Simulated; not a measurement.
# What SrPdN (built on the sites of a database entry of BaAsPd) distorts into, part 2 of 3

Which phase does SrPdN (built on the sites of a database entry of BaAsPd) fall into along its unstable mode, and how much energy does it gain?

DFT PBE+D3(BJ), scalar-relativistic, plane waves, PAW.

So far, highest frequency on the path or at a solved wavevector (cm⁻¹): step 2 (response at finite wavevector) 371. Also lowest frequency on the path (cm⁻¹): step 2 -129.

The structure was built from a prototype and need not be the compound's stable phase.

## Step 4: The mode frozen in, largest atomic shift 0.32 Å

The atoms are moved along the unstable eigenvector, the largest shift by 0.32 Å, with the cell fixed.

The input, input.yaml:

```yaml
crystal:
  lattice:
    - [0.0, 0.0, -4.0614150488]
    - [-5.6560724437, -3.2655349479, 0.0]
    - [-5.6560724437, 3.2655349479, 0.0]
  atoms:
    - { symbol: Sr, position: [0.9999999392, 0.6666666667, 0.6666666667] }
    - { symbol: Sr, position: [1.0, 0.3333333333, 0.3333333333] }
    - { symbol: Sr, position: [1.0000000608, 1.0, 0.0] }
    - { symbol: "N", position: [0.5, 0.3333333333, 0.6666666667] }
    - { symbol: "N", position: [0.5787902729, 0.0, 0.3333333333] }
    - { symbol: "N", position: [0.4212097271, 0.6666666667, 1.0] }
    - { symbol: Pd, position: [0.5, 0.3333333333, 0.0] }
    - { symbol: Pd, position: [0.4999999882, 0.0, 0.6666666667] }
    - { symbol: Pd, position: [0.5000000118, 0.6666666667, 0.3333333333] }
kpoints:
  mp_grid: { grid: [10, 6, 6] }
hamiltonian:
  xc: pbe
  dispersion: d3bj
scf:
  occupations: { method: methfessel_paxton, width: 0.2 }
output:
  forces: true
  stress: true
  eigenvalues: true
```

Launch:

```sh
dft run input.yaml --threads 8 --pin off --max-ram 14336MiB --backend cpu --events-out ev --progress --plain --runs-dir out
```

Numbers of over 12 decimals in the logs are rounded to 6 here.

The program printed:

```text
[...]
Crystal: 9 atoms, lattice volume = 150.030 Å³
Basis set: ecut = 420 eV, 2917 PW (Γ), exchange–correlation on 60×90×90 points (8 copies of the dense FFT grid, shifted against one another)
Bands: 60, of which v1, the nominal top of the filled ones, is band 50 counted from 1 (49 counted from 0)
Symmetry: 6 space group operations
[...]
k-points: 54 of 360 (time reversal used)
[...]
k-point 0: bands = [... 46 lower, 11.7812, 12.6999, 12.9942, 13.5358, 14.1500, 14.1500, 15.8519, 16.2124, ... 6 higher]
  k-point 1: bands = [... 46 lower, 11.9179, 12.5490, 12.8424, 13.5208, 14.0590, 14.2999, 15.8135, 16.2849, ... 6 higher]
  k-point 2: bands = [... 46 lower, 12.1833, 12.3316, 12.5969, 13.1760, 13.6431, 14.9610, 15.8472, 15.8960, ... 6 higher]
  k-point 53: bands = [... 46 lower, 12.1026, 12.1026, 12.5835, 12.6039, 12.6039, 14.2566, 14.2566, 14.3726, ... 6 higher]
[key lines of the parts left out:]
SCF converged after 8 iterations
Free energy (F): -32707.035217 eV
Fermi energy:    12.999495 eV
P = ⅓ Tr σ = -0.0380 GPa (-0.380 kbar)
```

Run time: 5 s. Hardware: 8 threads of Arm Neoverse V2, shared host; peak memory 0.79 GiB; 38 s of CPU time.

Numbers from this step:

```
pressure                         : -0.03796 GPa
energy from the undistorted cell : -4.237 meV/atom
```

The energy, extrapolated to zero smearing, is -4.24 meV/atom against the undistorted cell.

The run ends at a pressure of -0.04 GPa, with forces up to 0.12 eV/Å.

## Step 5: Energy along the mode, all amplitudes (two of the runs are shown above)

An imaginary frequency means negative curvature, so the energy should fall and then rise again as anharmonic terms take over.

Numbers from this step:

```yaml
depth_at_the_lowest_point_sampled: 4.237 meV/atom
largest_atomic_shift_at_that_point: 0.32 Å
```

Energy from the parent against largest atomic shift:

| largest atomic shift (Å) | energy from the parent (meV/atom) |
| --- | --- |
| 0.000 | 0 |
| 0.040 | -0.199 |
| 0.080 | -0.762 |
| 0.140 | -2.08 |
| 0.220 | -3.87 |
| 0.320 | -4.24 |
| 0.450 | 1.58 |
| 0.600 | 21.4 |

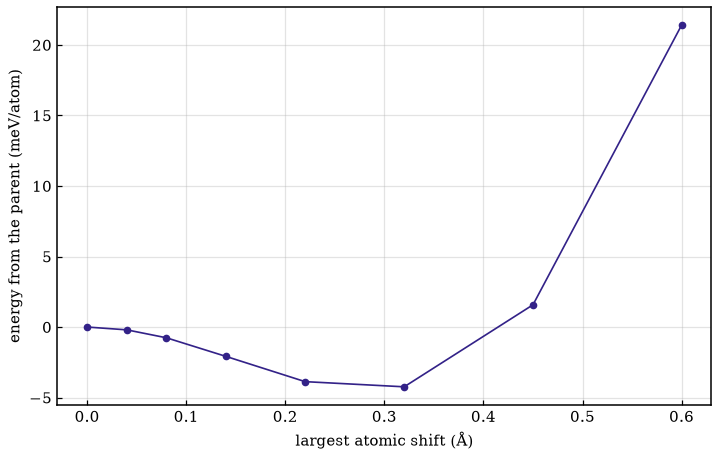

Energy from the parent against largest atomic shift.

Displacement at unit largest shift by atom:

| atom | x (Å) | y (Å) | z (Å) | size |
| --- | --- | --- | --- | --- |
| Sr1 | 0.00 | 0.00 | 0.00 | 0.00 |
| Sr2 | 0.00 | 0.00 | 0.00 | 0.00 |
| Sr3 | 0.00 | 0.00 | 0.00 | 0.00 |
| N4 | 0.00 | 0.00 | 0.00 | 0.00 |
| N5 | 0.00 | 0.00 | -1.00 | 1.00 |
| N6 | 0.00 | 0.00 | 1.00 | 1.00 |
| Pd7 | 0.00 | 0.00 | 0.00 | 0.00 |
| Pd8 | 0.00 | 0.00 | 0.00 | 0.00 |
| Pd9 | 0.00 | 0.00 | 0.00 | 0.00 |

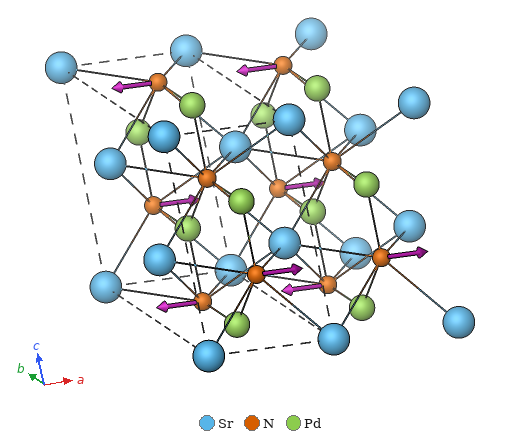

Displacement at unit largest shift as arrows, the longest 1 Å. 2×1×1 cells are drawn. Some periodic images of atoms are drawn too.

The lowest of the steps tried is at 0.32 Å, 4.24 meV/atom below the parent; the bottom of the well need not coincide with a step.

## Step 6: Relaxing from the distorted cell

Starting from the lowest point found, all atoms and the cell are let go, so that strain and other modes of the same symmetry can join in.

Changes to input.yaml since step 4:

```diff
@@ -26 +26,10 @@
   eigenvalues: true
+  write_density: true
+  write_potential: true
+  elf: true
+  volumetric_format: npy
+relax:
+  adjacent_minimum: "off"
+  f_tol: 0.002
+  max_steps: 120
+  cell: { stress_tol: 0.03 }
```

The program printed:

```text
[...]
Crystal: 9 atoms, lattice volume = 150.030 Å³
Basis set: ecut = 420 eV, 2917 PW (Γ), exchange–correlation on 60×90×90 points (8 copies of the dense FFT grid, shifted against one another)
Bands: 60, of which v1, the nominal top of the filled ones, is band 50 counted from 1 (49 counted from 0)
Symmetry: 6 space group operations
[...]
k-points: 54 of 360 (time reversal used)
[...]
SCF iter   1: F=—  HF=-32707.060037 eV  |F-HF|=—  |Δ(HF+E_count)|=         —  Δρ=9.25e-3  dr2=1.62e-1  ethr=1.77e-3  ⟨swp⟩=8.7  Hψ=14747  notcnv=0
[...]
SCF iter   8: F=-32707.035217 eV  HF=-32707.035217 eV  |F-HF|=1.75e-10  |Δ(HF+E_count)|=   1.44e-7  S|Δr|=    0.00e0  Δρ=4.18e-6  dr2=2.97e-8  ethr=1.01e-10  ⟨swp⟩=16.1  Hψ=26110  notcnv=0
SCF 1 converged in 8 iterations: F = -32707.035217 eV  dr2 = 2.97e-8
[...]
relax step   1: F+E_penalty+E_count = -32707.03521663 eV  Δ(F+E_penalty+E_count) = +0.000e0 eV  max|allowed force component| = 1.161e-1 eV/Å  Δτ_max = 0.0000 Å  P = -0.038 GPa  Ω = 150.030 Å³  (8 SCF iters, dr2 threshold 1.00e-7 eV, accepted)
Crystal: 9 atoms, lattice volume = 151.796 Å³
Basis set: ecut = 420 eV, 2941 PW (Γ), exchange–correlation on 60×90×90 points (8 copies of the dense FFT grid, shifted against one another)
[...]
iter 1 solved again at ethr=2.62e-5 eV; its pass at ethr=3.10e-3 eV (dr2=2.59e-2 eV) is discarded
[...]
SCF iter   7: F=-32707.035185 eV  HF=-32707.035185 eV  |F-HF|=1.44e-8  |Δ(HF+E_count)|=   1.38e-7  S|Δr|=    0.00e0  Δρ=8.96e-6  dr2=2.31e-7  ethr=9.09e-10  ⟨swp⟩=13.5  Hψ=26738  notcnv=0
SCF 2 converged in 7 iterations: F = -32707.035185 eV  dr2 = 2.31e-7
relax step   2: F+E_penalty+E_count = -32707.03518486 eV  Δ(F+E_penalty+E_count) = +3.177e-5 eV  max|allowed force component| = 1.352e-1 eV/Å  Δτ_max = 0.0127 Å  P = -0.834 GPa  Ω = 151.796 Å³  energy of the carried Pulay correction = -2.210e-3 eV  (7 SCF iters, dr2 threshold 9.00e-7 eV, accepted)
Crystal: 9 atoms, lattice volume = 150.447 Å³
[...]
SCF iter   6: F=-32707.045271 eV  HF=-32707.045271 eV  |F-HF|=2.18e-9  |Δ(HF+E_count)|=   6.13e-8  S|Δr|=    0.00e0  Δρ=7.37e-6  dr2=1.42e-7  ethr=9.09e-10  ⟨swp⟩=13.1  Hψ=25976  notcnv=0
SCF 3 converged in 6 iterations: F = -32707.045271 eV  dr2 = 1.42e-7
relax step   3: F+E_penalty+E_count = -32707.04527107 eV  Δ(F+E_penalty+E_count) = -1.009e-2 eV  max|allowed force component| = 1.039e-1 eV/Å  Δτ_max = 0.0044 Å  P = -0.093 GPa  Ω = 150.447 Å³  energy of the carried Pulay correction = -5.249e-4 eV  (6 SCF iters, dr2 threshold 9.00e-7 eV, accepted)
[... from here on, the SCF cycles and remarks between the steps are left out ...]
relax step   4: F+E_penalty+E_count = -32707.04960704 eV  Δ(F+E_penalty+E_count) = -4.336e-3 eV  max|allowed force component| = 8.479e-2 eV/Å  Δτ_max = 0.0128 Å  P = +0.101 GPa  Ω = 150.092 Å³  energy of the carried Pulay correction = -7.894e-5 eV  (7 SCF iters, dr2 threshold 6.75e-7 eV, accepted)
relax step   5: F+E_penalty+E_count = -32707.05992533 eV  Δ(F+E_penalty+E_count) = -1.032e-2 eV  max|allowed force component| = 3.396e-2 eV/Å  Δτ_max = 0.0558 Å  P = +0.252 GPa  Ω = 149.906 Å³  energy of the carried Pulay correction = +1.559e-4 eV  (8 SCF iters, dr2 threshold 4.49e-7 eV, accepted)
relax step   6: F+E_penalty+E_count = -32707.06320985 eV  Δ(F+E_penalty+E_count) = -3.285e-3 eV  max|allowed force component| = 2.058e-2 eV/Å  Δτ_max = 0.0345 Å  P = +0.069 GPa  Ω = 150.335 Å³  energy of the carried Pulay correction = -3.836e-4 eV  (8 SCF iters, dr2 threshold 4.26e-7 eV, accepted)
relax step   7: F+E_penalty+E_count = -32707.06392213 eV  Δ(F+E_penalty+E_count) = -7.123e-4 eV  max|allowed force component| = 2.121e-2 eV/Å  Δτ_max = 0.0421 Å  P = +0.058 GPa  Ω = 150.601 Å³  energy of the carried Pulay correction = -7.179e-4 eV  (9 SCF iters, dr2 threshold 4.35e-8 eV, accepted)
relax step   8: F+E_penalty+E_count = -32707.06415348 eV  Δ(F+E_penalty+E_count) = -2.313e-4 eV  max|allowed force component| = 1.257e-3 eV/Å  Δτ_max = 0.0071 Å  P = -0.042 GPa  Ω = 150.682 Å³  energy of the carried Pulay correction = -8.198e-4 eV  (8 SCF iters, dr2 threshold 2.81e-8 eV, accepted)
relax step   9: F+E_penalty+E_count = -32707.06430325 eV  Δ(F+E_penalty+E_count) = -1.498e-4 eV  max|allowed force component| = 2.377e-3 eV/Å  Δτ_max = 0.0025 Å  P = +0.061 GPa  Ω = 150.556 Å³  energy of the carried Pulay correction = -6.618e-4 eV  (7 SCF iters, dr2 threshold 1.03e-8 eV, rejected (line search))
relax step  10: F+E_penalty+E_count = -32707.06423595 eV  Δ(F+E_penalty+E_count) = -8.246e-5 eV  max|allowed force component| = 9.239e-4 eV/Å  Δτ_max = 0.0015 Å  P = -0.004 GPa  Ω = 150.636 Å³  energy of the carried Pulay correction = -7.614e-4 eV  (9 SCF iters, accepted)
relax step  11: F+E_penalty+E_count = -32707.06532460 eV  Δ(F+E_penalty+E_count) = -1.089e-3 eV  max|allowed force component| = 8.809e-4 eV/Å  Δτ_max = 0.0000 Å  P = +0.006 GPa  Ω = 150.636 Å³  stress off target by 4.73e-2 GPa  SCF on the basis re-selected at this cell (its energy is not comparable with the rows above)  (6 SCF iters)
relax step  12: F+E_penalty+E_count = -32707.06526181 eV  Δ(F+E_penalty+E_count) = +6.279e-5 eV  max|allowed force component| = 2.557e-3 eV/Å  Δτ_max = 0.0016 Å  P = -0.016 GPa  Ω = 150.685 Å³  energy of the carried Pulay correction = -7.511e-5 eV  (6 SCF iters, dr2 threshold 5.60e-9 eV, accepted)
relax step  13: F+E_penalty+E_count = -32707.06530029 eV  Δ(F+E_penalty+E_count) = -3.848e-5 eV  max|allowed force component| = 1.195e-4 eV/Å  Δτ_max = 0.0007 Å  P = -0.000 GPa  Ω = 150.661 Å³  energy of the carried Pulay correction = -4.166e-5 eV  (6 SCF iters, dr2 threshold 2.57e-9 eV, accepted)
[...]
SCF iter   6: F=-32707.065365 eV  HF=-32707.065365 eV  |F-HF|=1.09e-11  |Δ(HF+E_count)|=    0.00e0  S|Δr|=    0.00e0  Δρ=1.09e-7  dr2=1.65e-11  ethr=1.00e-12  ⟨swp⟩=8.7  Hψ=16712  notcnv=0
SCF 14 converged in 6 iterations: F = -32707.065365 eV  dr2 = 1.65e-11
[...]
relax step  14: F+E_penalty+E_count = -32707.06536466 eV  Δ(F+E_penalty+E_count) = -6.436e-5 eV  max|allowed force component| = 1.065e-4 eV/Å  Δτ_max = 0.0000 Å  P = -0.000 GPa  Ω = 150.661 Å³  stress off target by 3.08e-4 GPa  SCF on the basis re-selected at this cell (its energy is not comparable with the rows above)  (6 SCF iters)
[...]
SCF converged after 6 iterations
[...]
Free energy (F): -32707.065365 eV
[...]
Internal energy: -32707.077363 eV  (E = F + TS)
E sigma→0 (E₀):  -32707.068364 eV
Entropy (-TS):   0.011998 eV (1.333 meV/atom)
Fermi energy:    12.989883 eV
[...]
--- Forces (eV/Å), atoms counted from 1 ---
  atom   1  Sr     0.00007191     0.00004152    -0.00000000
  atom   2  Sr    -0.00007191     0.00004152    -0.00000000
  atom   3  Sr    -0.00000000    -0.00008304    -0.00000000
  atom   4  N      0.00000000    -0.00000000     0.00000000
  atom   5  N      0.00000000    -0.00000000    -0.00010650
  atom   6  N     -0.00000000    -0.00000000     0.00010650
  atom   7  Pd    -0.00003548     0.00002049    -0.00000000
  atom   8  Pd     0.00003548     0.00002049    -0.00000000
  atom   9  Pd    -0.00000000    -0.00004097     0.00000000
  max |Σ_I F_I| component: 3.24e-17 eV/Å
--- Stress (GPa, compression-positive) ---
       -0.000289       0.000000      -0.000000
        0.000000      -0.000289       0.000000
       -0.000000       0.000000       0.000308
  P = ⅓ Tr σ = -0.0001 GPa (-0.001 kbar)
--- Band table (eV; the first three rows and the last of 54) ---
  k-point 0: bands = [... 46 lower, 11.7880, 12.6047, 12.7399, 13.6928, 13.9926, 13.9926, 15.6979, 16.1339, ... 6 higher]
  k-point 1: bands = [... 46 lower, 11.9166, 12.4525, 12.5710, 13.6115, 13.9273, 14.2404, 15.6528, 16.0715, ... 6 higher]
  k-point 2: bands = [... 46 lower, 12.1511, 12.2531, 12.3721, 13.2512, 13.5766, 14.9288, 15.6445, 15.6732, ... 6 higher]
  k-point 53: bands = [... 46 lower, 12.0839, 12.0839, 12.3746, 12.6892, 12.6892, 14.0546, 14.3717, 14.3717, ... 6 higher]
--- Relaxed structure (12 steps of the walk, 11 accepted, 2 SCFs on fresh bases) ---
  F+E_penalty+E_count = -32707.06536466 eV   max|allowed force component| = 1.065e-4 eV/Å   (the final SCF, on the basis selected at the relaxed cell)
  cell:  # Å, volume = 150.6606 Å³
    - [0, 0, -4.106360]
    - [-5.636852, -3.254438, 0]
    - [-5.636852, 3.254438, 0]
  atoms:
    - { symbol: Sr, position: [1.0, 0.649980, 0.666667] }
    - { symbol: Sr, position: [1.0, 0.333333, 0.350020] }
    - { symbol: Sr, position: [1.0, 1.016687, -0.016687] }
    - { symbol: N, position: [0.5, 0.333333, 0.666667] }
    - { symbol: N, position: [0.596713, -2.7755575615628914e-17, 0.333333] }
    - { symbol: N, position: [0.403287, 0.666667, 1.0] }
    - { symbol: Pd, position: [0.5, 0.333333, 0.022095] }
    - { symbol: Pd, position: [0.5, -0.022095, 0.666667] }
    - { symbol: Pd, position: [0.5, 0.688762, 0.311238] }
```

It took 88 s on 8 threads; peak memory 0.9 GiB.

[end of part 2 of 3]

[Logs are printed without paths, hosts, clocks, repeated set-up lines and the standing remarks that a program may print on its own settings, such as how far it seeks lower states.]

[Hosts, paths, dates, database ids (printed as entryN), source tags and the programs' standing remarks are cut or masked in the printed files.]
